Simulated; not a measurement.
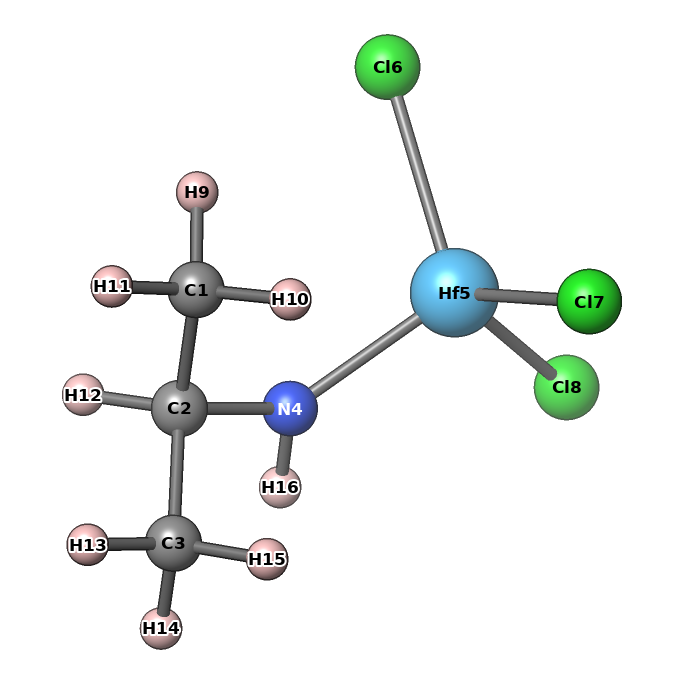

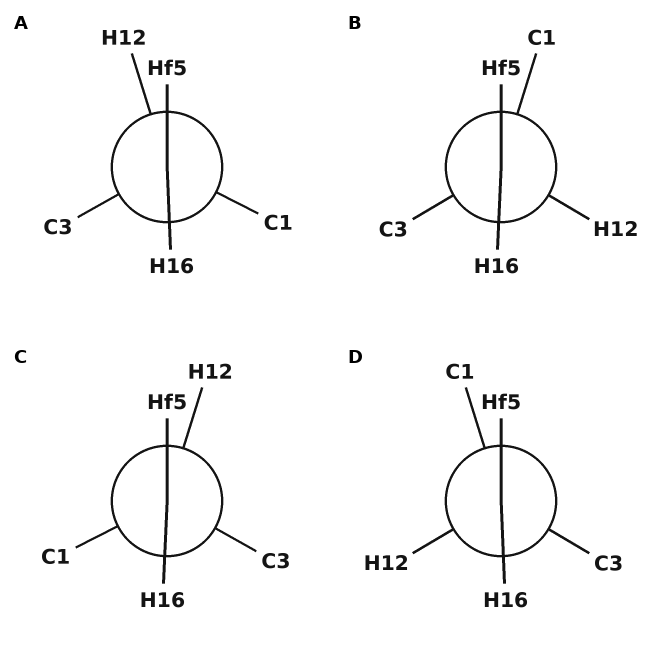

Depth is shown by fading: the farther an atom, the more it takes the colour of the background. Bonds that would overlap in a projection are set slightly apart. The species is neutral and a spin singlet. The geometry was computed by an optimisation with PBE0-D4/def2-TZVP.

**Which Newman projection shows the view along N4–C2, with N4 in front?**

B. The torsion angle Hf5–N4–C2–C1 is 3°, synperiplanar (eclipsed).

The PBE0-D4/def2-TZVP relaxation behind this needed 56 s of wall time on one NVIDIA H100 GPU, with 5 threads of AMD EPYC 7R13. Shared host and GPU; development build.
